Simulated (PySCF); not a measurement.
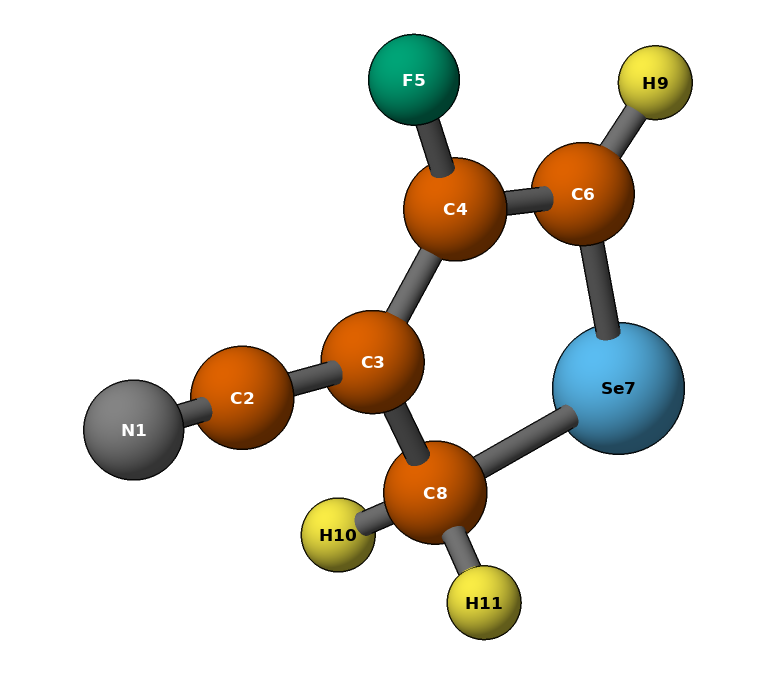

The questions are on Mulliken spin populations. The species is neutral and a spin doublet. The computed structure is the end point of a GFN2-xTB optimisation. No frequency run is at hand to confirm it as a minimum. Level of theory: UKS B3LYP, def2-TZVP-core on Se, pcH-1 on C F H N, non-relativistic (PySCF 2.14.0).

Which atom carries the largest spin population?

C6 (0.48 e).

Which atom has the lowest spin population?

C4 (−0.16 e); a negative value comes from spin polarisation.

List the Mulliken spin populations.

```tsv
atom	value (e)
N1	0.19
C2	−0.11
C3	0.44
C4	−0.16
F5	−0.01
C6	0.48
Se7	0.16
C8	−0.05
H9	−0.02
H10	0.03
H11	0.03
```

Mulliken values depend strongly on the basis set. The geometry is semi-empirical. Around Se such bond lengths and angles can be off by a tenth of an ångström or more and by several degrees, and values that hang on the shape move with them.

Timing: the PySCF run behind this (11 atoms in its input) took 3 min on one thread of Arm Neoverse V1, with a peak memory of 1.3 GiB. The host was shared with other jobs.
